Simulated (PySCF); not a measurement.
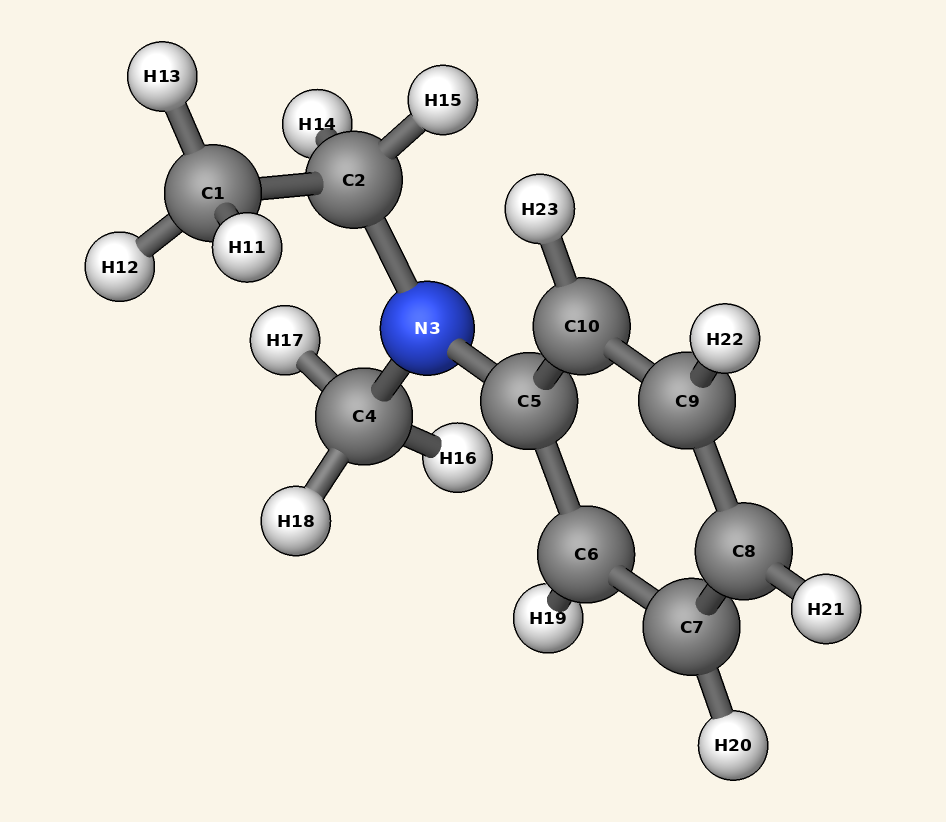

Computed geometry: PBE0-D3(BJ)/def2-SVP optimisation. No frequency run is at hand to confirm it as a minimum. Level of theory: GIAO WP04/pcSseg-1 NMR shielding, non-relativistic, IEF-PCM chloroform (PySCF 2.14.0). Principal shieldings σ11 ≤ σ22 ≤ σ33, span Ω = σ33 − σ11, skew κ = 3(σiso − σ22)/Ω.

Give the shielding tensors of the N atoms.

```csv
atom,σ11,σ22,σ33,σiso,Ω,κ
N3,120.8,161.6,213.6,165.4,92.8,0.12
```

Shieldings and span in ppm.

The WP04/pcSseg-1 NMR shielding run behind this (23 atoms in its input) took 62 s of wall time on one thread (processor not recorded).
